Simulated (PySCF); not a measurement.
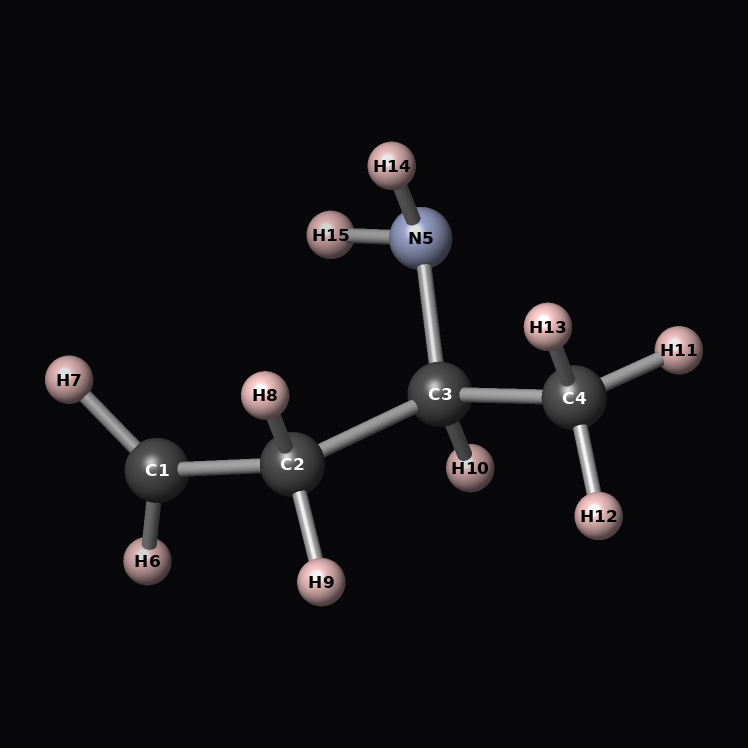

The species is neutral and a spin doublet. The geometry was computed by an optimisation with PBE0-D3(BJ)/def2-SVP. No frequency run is at hand to confirm it as a minimum. Method: UKS B3LYP, IGLO-III on C N, pcH-1 on H, non-relativistic (PySCF 2.14.0). Fermi-contact and spin-dipolar terms alone, no spin-orbit part.

Question: Which nucleus has the largest dipolar (anisotropic) hyperfine coupling?

Answer: 13C at C1: principal values −78.0, −77.1, 155.0 MHz.

List the isotropic and dipolar parts for the nuclei with the largest dipolar parts, one of each equivalent set.

```csv
atom,isotope,a_iso (MHz),dipolar part (MHz)
C1,13C,87.5,"−78.0, −77.1, 155.0"
H7,1H,−64.3,"−38.1, 0.4, 37.7"
H6,1H,−63.2,"−37.8, 0.0, 37.8"
C3,13C,71.9,"−6.7, −6.3, 13.0"
H15,1H,−1.1,"−5.7, −3.4, 9.1"
H9,1H,60.1,"−4.7, −4.3, 9.1"
H8,1H,20.1,"−4.8, −4.0, 8.8"
H10,1H,−4.8,"−5.2, −2.0, 7.2"
```

Cost: the PySCF run behind this (15 atoms in its input) took 94 s of wall time on one thread (processor not recorded).
